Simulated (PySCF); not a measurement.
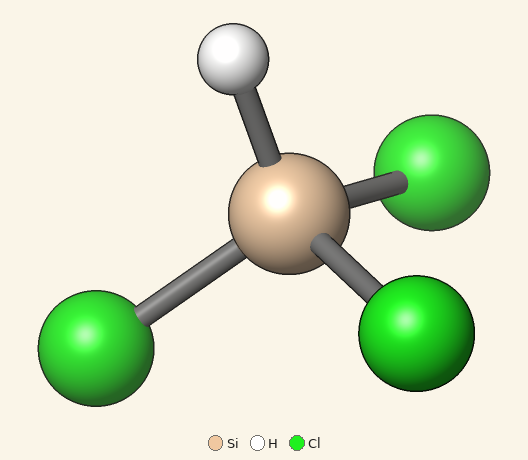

(Drawn from a calculation with PySCF.)

Every bond is drawn as one stick, whatever its order.

Q: Which formula does it have?

A: Cl3HSi, 5 atoms: 3 chlorine, 1 hydrogen and 1 silicon.

Q: Which point group does it belong to?

A: C3v.

Q: How many sets of symmetry-equivalent atoms are there?

A: 3: 1 Si, 1 H, 3 Cl.

Q: How many bonds of each kind are drawn?

A: 3 Cl–Si, 1 Si–H. Sticks follow a distance rule.

Cost: the PBE0-D4/def2-TZVP relaxation behind this (5 atoms in its input) took 21 s (wall time) on 4 threads of Arm Neoverse V2. The host was shared with other jobs, which can slow a run.
